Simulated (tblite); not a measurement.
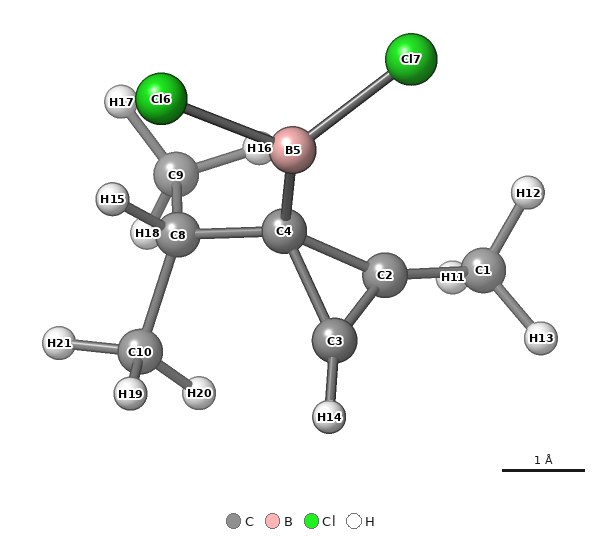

**Figure 1.** The structure as given in the input (ball-and-stick view, seen at a tilt; atoms are numbered from 1 in the order of the input). Bond lengths as drawn: B–C 1.58 Å, B–Cl 1.84 to 1.86 Å, C–C 1.35 to 1.53 Å and C–H 1.09 to 1.13 Å.

**Geometry relaxation of C7H11BCl2**

System: C7H11BCl2, SMILES CC1=C[C@]1(B(Cl)Cl)C(C)C.
Method: GFN2-xTB geometry optimisation, gas phase (tblite 0.8.0).

It belongs to a series of runs on one base structure; here: H on C replaced by iPr.

## The program's output
```
step      E/eV     max force
  0    -840.13184    3.490
  1    -840.65239    1.989
  2    -840.85999    2.150
  3    -840.96605    0.828
  4    -841.02610    0.830
  5    -841.06318    0.480
  6    -841.08691    0.472
  7    -841.10571    0.390
  8    -841.11965    0.380
  9    -841.13222    0.318
 10    -841.14309    0.244
 11    -841.15516    0.271
 12    -841.16740    0.257
 13    -841.17890    0.273
 14    -841.18964    0.214
 15    -841.19982    0.230
 16    -841.20984    0.289
 17    -841.21905    0.232
 18    -841.22613    0.192
 19    -841.23197    0.158
 20    -841.23706    0.165
 21    -841.24143    0.158
 22    -841.24532    0.155
 23    -841.24873    0.133
 24    -841.25192    0.138
 25    -841.25519    0.153
 26    -841.25876    0.126
 27    -841.26287    0.145
 28    -841.26714    0.167
 29    -841.27107    0.139
 30    -841.27470    0.159
 31    -841.27829    0.135
 32    -841.28196    0.147
 33    -841.28541    0.136
 34    -841.28843    0.120
 35    -841.29145    0.129
 36    -841.29484    0.126
 37    -841.29818    0.148
 38    -841.30084    0.115
 39    -841.30301    0.127
 40    -841.30556    0.142
 41    -841.30945    0.206
 42    -841.31490    0.262
 43    -841.32068    0.215
 44    -841.32554    0.189
 45    -841.32641    0.372
 46    -841.33207    0.135
 47    -841.33492    0.114
 48    -841.34220    0.126
 49    -841.34618    0.152
 50    -841.35080    0.156
 51    -841.35484    0.125
 52    -841.35795    0.106
 53    -841.36049    0.121
 54    -841.36425    0.133
 55    -841.36733    0.108
 56    -841.36931    0.115
 57    -841.37111    0.118
 58    -841.37330    0.110
 59    -841.37748    0.100
 60    -841.37936    0.091
 61    -841.38242    0.104
 62    -841.38489    0.089
 63    -841.38752    0.090
 64    -841.38947    0.157
 65    -841.39146    0.108
 66    -841.39382    0.099
 67    -841.39949    0.115
 68    -841.40177    0.131
 69    -841.40551    0.135
 70    -841.40828    0.145
 71    -841.41323    0.164
 72    -841.41881    0.157
 73    -841.42279    0.225
 74    -841.42607    0.085
 75    -841.42756    0.066
 76    -841.42897    0.081
 77    -841.43045    0.072
 78    -841.43296    0.076
 79    -841.43488    0.073
 80    -841.43642    0.086
 81    -841.43801    0.111
 82    -841.43956    0.106
 83    -841.44160    0.105
 84    -841.44348    0.100
 85    -841.44472    0.076
 86    -841.44581    0.082
 87    -841.44711    0.072
 88    -841.44823    0.063
 89    -841.44916    0.065
 90    -841.44987    0.049
 91    -841.45040    0.047
 92    -841.45076    0.034
 93    -841.45100    0.032
 94    -841.45119    0.035
 95    -841.45142    0.045
 96    -841.45168    0.040
 97    -841.45191    0.029
 98    -841.45208    0.038
 99    -841.45223    0.038
100    -841.45245    0.035
101    -841.45273    0.039
102    -841.45302    0.042
103    -841.45324    0.043
104    -841.45339    0.027
105    -841.45350    0.016
106    -841.45359    0.018
107    -841.45366    0.017
108    -841.45372    0.017
109    -841.45378    0.016
110    -841.45384    0.018
111    -841.45390    0.019
112    -841.45395    0.030
113    -841.45399    0.028
114    -841.45404    0.019
115    -841.45410    0.016
116    -841.45413    0.013
117    -841.45418    0.013
118    -841.45421    0.011
119    -841.45424    0.009
```

## Trajectory as extended XYZ (Å, eV, eV/Å), 5 of the 120 frames kept, from step=0 to step=119
```
21
Properties=species:S:1:pos:R:3:forces:R:3 step=0 energy=-840.13184
C     2.5396   -0.5440   -0.7709   -0.5830   0.2870   0.2560
C     1.3814   -0.2976    0.1567    0.6450  -2.4700   2.3800
C     0.8048   -0.7675    1.2887    2.2540  -0.3850  -1.8830
C     0.1797    0.4328    0.6280    0.1550   1.8220   1.8240
B     0.3492    1.7550    1.4771   -0.5490   2.0710  -1.1510
Cl   -1.2206    2.6009    2.0187    1.7220  -0.5820  -0.0380
Cl    1.8199    2.8489    1.2691   -1.3250  -1.1740   0.5540
C    -1.1588    0.2024    0.0442   -2.3990  -0.2770   0.0210
C    -1.2418    0.4959   -1.4334   -0.2630   0.4170  -1.1190
C    -1.6419   -1.2421    0.2338   -0.3330   0.0860  -0.0720
H     2.1110   -0.9377   -1.7063    0.3950   0.1700   0.1810
H     3.0966    0.3907   -0.9736   -0.4310  -0.4440   0.0460
H     3.2521   -1.2857   -0.3454   -0.7000   0.4960  -0.1960
H     0.7608   -1.4858    2.1067   -0.0140   0.7640  -0.7190
H    -1.9242    0.8386    0.5765    0.7700  -0.5250  -0.4020
H    -0.2340    0.7075   -1.8130   -0.4270   0.0160  -0.1630
H    -1.9086    1.3754   -1.6335    0.6870  -0.8720  -0.0440
H    -1.6411   -0.4164   -1.9361    0.3050   1.0040  -0.0200
H    -1.7153   -1.4316    1.3101    0.0230  -0.3780  -0.3890
H    -0.9580   -1.9507   -0.2841   -0.6200   0.3710   0.5370
H    -2.6597   -1.2720   -0.2137    0.6880  -0.3970   0.3960
21
Properties=species:S:1:pos:R:3:forces:R:3 step=30 energy=-841.27470
C     2.3558   -0.4706   -0.7791   -0.0020   0.0480   0.0240
C     1.3565   -0.3732    0.2821   -0.1080  -0.0360  -0.0300
C     0.8575   -0.7056    1.4244   -0.0090  -0.0470   0.0350
C     0.1186    0.4322    0.7007   -0.0450   0.0390   0.0240
B     0.3466    1.8449    1.3032    0.0800  -0.0270  -0.0170
Cl   -0.9355    2.8180    1.9146    0.0610   0.0610  -0.0700
Cl    1.9790    2.4165    1.4477   -0.0620   0.0840   0.0940
C    -1.2314    0.1294    0.0285    0.0210  -0.0240  -0.0220
C    -1.1689    0.4953   -1.4702   -0.0150   0.0040   0.0360
C    -1.6502   -1.3298    0.2115    0.0160   0.0450  -0.0090
H     1.9046   -0.7917   -1.7174   -0.0080  -0.0190   0.0260
H     2.7925    0.5148   -0.9279    0.0530   0.0590  -0.0820
H     3.1421   -1.1672   -0.4965   -0.0170  -0.0470  -0.0140
H     0.8320   -1.2508    2.3316    0.0120  -0.0490   0.0260
H    -1.9776    0.7664    0.5216    0.0270  -0.1300  -0.0880
H    -0.1431    0.6736   -1.7865   -0.0580  -0.0280   0.0230
H    -1.7376    1.3981   -1.6802    0.0110  -0.0270   0.0230
H    -1.5746   -0.3122   -2.0775   -0.0020   0.0720   0.0200
H    -1.7022   -1.5859    1.2683    0.0370   0.0060  -0.0440
H    -0.9369   -1.9919   -0.2783   -0.0560   0.0020   0.0500
H    -2.6362   -1.4933   -0.2212    0.0620   0.0140  -0.0060
21
Properties=species:S:1:pos:R:3:forces:R:3 step=60 energy=-841.37936
C     2.2557   -0.4798   -0.8210   -0.0240  -0.0020   0.0280
C     1.3416   -0.3790    0.3169    0.0460   0.0050   0.0370
C     0.8749   -0.7052    1.4724   -0.0200  -0.0040   0.0010
C     0.1097    0.4332    0.7775    0.0580   0.0210  -0.0500
B     0.3479    1.8810    1.2626    0.0340   0.0410  -0.0040
Cl   -0.7980    3.1394    0.9883    0.0140   0.0060   0.0400
Cl    1.8181    2.2888    2.0971   -0.0650  -0.0200  -0.0470
C    -1.2215    0.0919    0.0875    0.0250  -0.0500   0.0140
C    -1.1889    0.5718   -1.3715   -0.0320   0.0030   0.0210
C    -1.5149   -1.4025    0.1742   -0.0200  -0.0610  -0.0110
H     1.7173   -0.8446   -1.6970    0.0330   0.0240  -0.0020
H     2.6673    0.5034   -1.0531   -0.0140  -0.0400  -0.0050
H     3.0695   -1.1708   -0.6044   -0.0210   0.0280   0.0550
H     0.8583   -1.2805    2.3620    0.0300   0.0130   0.0150
H    -2.0265    0.6163    0.6145    0.0320   0.0210  -0.0380
H    -0.1809    0.5092   -1.7746   -0.0810  -0.0370  -0.0180
H    -1.5103    1.6079   -1.4372    0.0250  -0.0060  -0.0110
H    -1.8450   -0.0351   -1.9928   -0.0190   0.0660   0.0410
H    -1.5663   -1.7200    1.2130    0.0460  -0.0120   0.0050
H    -0.7439   -1.9807   -0.3293   -0.0140  -0.0190  -0.0140
H    -2.4730   -1.6277   -0.2856   -0.0350   0.0230  -0.0560
21
Properties=species:S:1:pos:R:3:forces:R:3 step=89 energy=-841.44916
C     2.3330   -0.5109   -0.7460   -0.0100  -0.0060   0.0370
C     1.3541   -0.3758    0.3310   -0.0240   0.0360   0.0080
C     0.8653   -0.6542    1.4903    0.0240   0.0050   0.0280
C     0.1133    0.4490    0.7218   -0.0310  -0.0230   0.0520
B     0.3291    1.9031    1.2105    0.0490  -0.0150  -0.0110
Cl   -0.8708    3.1328    1.0821   -0.0080  -0.0120  -0.0020
Cl    1.8381    2.3306    1.9600   -0.0310   0.0000  -0.0320
C    -1.2286    0.0729    0.0732   -0.0070  -0.0070   0.0040
C    -1.2922    0.5967   -1.3611    0.0000   0.0140  -0.0170
C    -1.4755   -1.4330    0.0907    0.0000  -0.0150   0.0190
H     1.8715   -0.9354   -1.6385    0.0060   0.0280   0.0320
H     2.7384    0.4683   -1.0022   -0.0290  -0.0200  -0.0040
H     3.1423   -1.1614   -0.4193    0.0200  -0.0130  -0.0450
H     0.8488   -1.1624    2.4206    0.0080  -0.0030  -0.0250
H    -2.0242    0.5527    0.6540   -0.0020   0.0330  -0.0170
H    -0.5025    0.1495   -1.9603   -0.0050   0.0050  -0.0150
H    -1.1752    1.6770   -1.3834    0.0080  -0.0110   0.0110
H    -2.2499    0.3452   -1.8109    0.0050   0.0130  -0.0090
H    -1.4173   -1.8216    1.1038    0.0150  -0.0130   0.0280
H    -0.7397   -1.9512   -0.5196   -0.0040  -0.0180  -0.0090
H    -2.4670   -1.6550   -0.2970    0.0160   0.0240  -0.0340
21
Properties=species:S:1:pos:R:3:forces:R:3 step=119 energy=-841.45424
C     2.3135   -0.5029   -0.7410   -0.0030   0.0000  -0.0020
C     1.3531   -0.3790    0.3523    0.0000  -0.0030   0.0010
C     0.8670   -0.6600    1.5118    0.0000   0.0060   0.0040
C     0.1085    0.4387    0.7438   -0.0030  -0.0020   0.0030
B     0.3254    1.9012    1.2035   -0.0060  -0.0010   0.0030
Cl   -0.9072    3.1045    1.1168    0.0050  -0.0020   0.0030
Cl    1.8615    2.3729    1.8571   -0.0010   0.0000   0.0000
C    -1.2251    0.0641    0.0787   -0.0010   0.0000   0.0030
C    -1.2629    0.5963   -1.3549    0.0000  -0.0040   0.0020
C    -1.4777   -1.4409    0.0891   -0.0010   0.0010  -0.0010
H     1.8272   -0.9026   -1.6308   -0.0020  -0.0010  -0.0030
H     2.7133    0.4801   -0.9884    0.0080  -0.0030   0.0010
H     3.1289   -1.1652   -0.4555   -0.0030   0.0030   0.0020
H     0.8511   -1.1743    2.4380    0.0060  -0.0020  -0.0010
H    -2.0278    0.5503    0.6443    0.0010   0.0030   0.0010
H    -0.4887    0.1253   -1.9558   -0.0040   0.0000  -0.0040
H    -1.1044    1.6713   -1.3666   -0.0010  -0.0010  -0.0040
H    -2.2273    0.3864   -1.8114    0.0010   0.0010  -0.0020
H    -1.4493   -1.8332    1.1027    0.0010   0.0090   0.0010
H    -0.7299   -1.9641   -0.5028    0.0010   0.0020   0.0020
H    -2.4581   -1.6518   -0.3312    0.0020  -0.0060  -0.0060
```

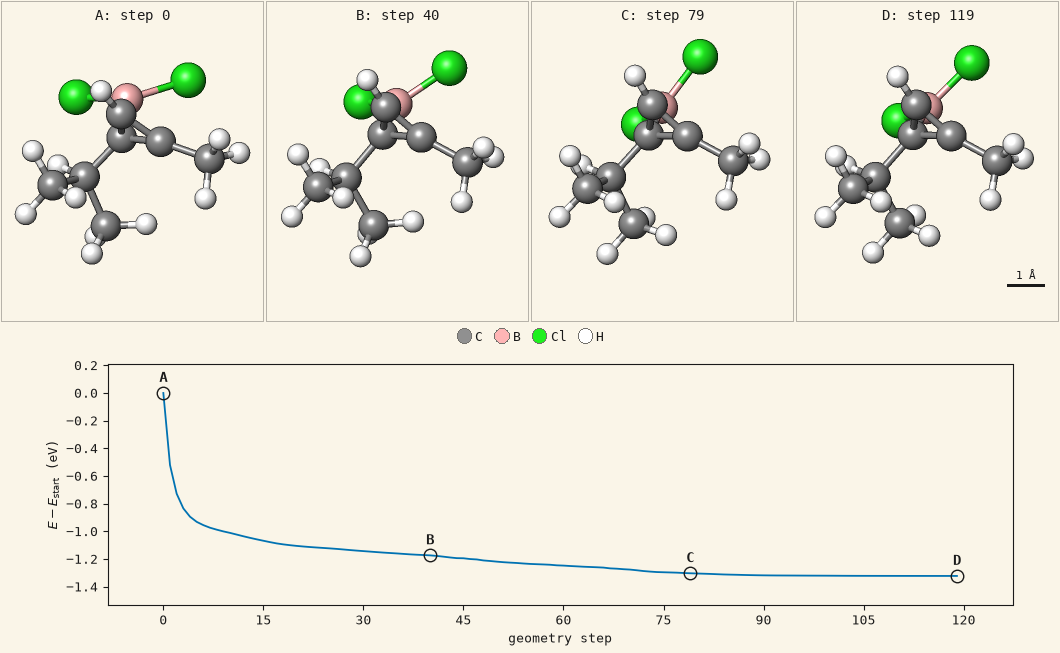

**Figure 2.** Frames of the relaxation (ball-and-stick view, seen at a tilt) above the curves, on which the letters mark them (steps are counted from 0).

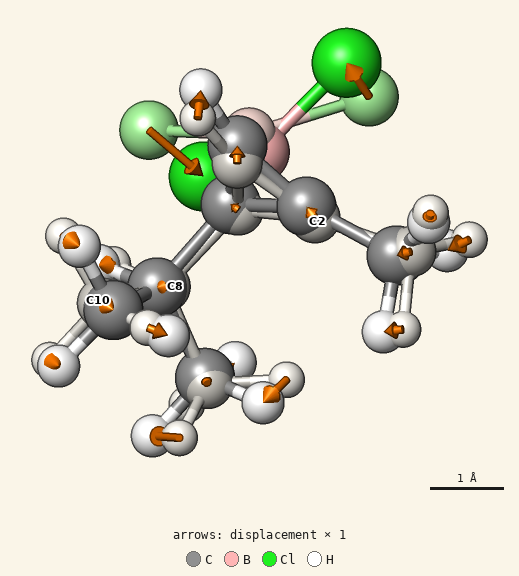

**Figure 3.** Start (faint) and end (solid) with the displacements as orange arrows, at true length (ball-and-stick view, seen at a tilt). The two geometries are laid on each other by the best rigid fit. Cl6 moves most after the best rigid fit: 1.08 Å. Largest moves by element: Cl 1.08 Å, H 1.00 Å, B 0.32 Å, C 0.30 Å. Among the contacts that change: B5–Cl6 1.864 → 1.725 Å, B5–Cl7 1.845 → 1.735 Å, C2–C3 1.355 → 1.288 Å, C2–C4 1.483 → 1.540 Å. Among the angles that change: C1–C2–C4 154.2° → 140.1°, C1–C2–C3 141.8° → 154.6°, C4–B5–Cl6 116.5° → 123.0°. After 119 geometry steps the energy has fallen by 1.322 eV. Largest force component: 2.5 eV/Å at the start, 0.009 eV/Å at the end. (Atoms are counted from 1 in the order of the input.)

This output came from the following input.

## Input
```
{"job": {"kind": "relax", "xc": "GFN2-xTB", "basis": "xTB"}, "charge": 0, "multiplicity": 1}
C      2.539600    -0.544000    -0.770900
C      1.381400    -0.297600     0.156700
C      0.804800    -0.767500     1.288700
C      0.179700     0.432800     0.628000
B      0.349200     1.755000     1.477100
Cl    -1.220600     2.600900     2.018700
Cl     1.819900     2.848900     1.269100
C     -1.158800     0.202400     0.044200
C     -1.241800     0.495900    -1.433400
C     -1.641900    -1.242100     0.233800
H      2.111000    -0.937700    -1.706300
H      3.096600     0.390700    -0.973600
H      3.252100    -1.285700    -0.345400
H      0.760800    -1.485800     2.106700
H     -1.924200     0.838600     0.576500
H     -0.234000     0.707500    -1.813000
H     -1.908600     1.375400    -1.633500
H     -1.641100    -0.416400    -1.936100
H     -1.715300    -1.431600     1.310100
H     -0.958000    -1.950700    -0.284100
H     -2.659700    -1.272000    -0.213700
```

The first line tells a small driver script what to run in tblite; the rest is the geometry in Å.

Run as:
```bash
OMP_NUM_THREADS=1 python <driver script> task.json out
```

## Summary

- outcome: converged
- total energy: −841.4542 eV
- hardware: 1 CPU thread, shared host
- wall time: 2.2 s
- peak memory: 0.18 GiB

Hardware: one thread of Arm Neoverse N1. The machine was shared with other jobs.
